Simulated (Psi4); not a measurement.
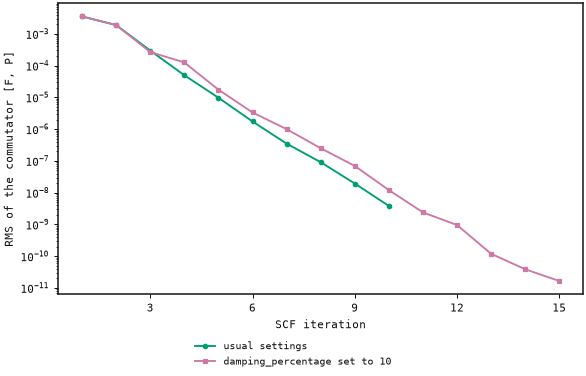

Two SCF runs that differ in one setting.
B2H5N (SMILES BNB); RHF ACPF, def2-SVPD (Psi4).

Which runs converged, and in how many iterations?

Answer. “usual settings” converged in 10 iterations. “damping_percentage set to 10” converged in 15 iterations. Damping keeps part of the old density at each step, which slows an SCF that didn't need it. Both end at the same energy within 1 meV.

Of two timed runs behind this (inputs of 8 atoms), the shorter needed 15 s of wall time and the longer 16 s, on one thread of Intel Xeon Platinum 8488C (Sapphire Rapids). The hosts were shared, so the times are rough.
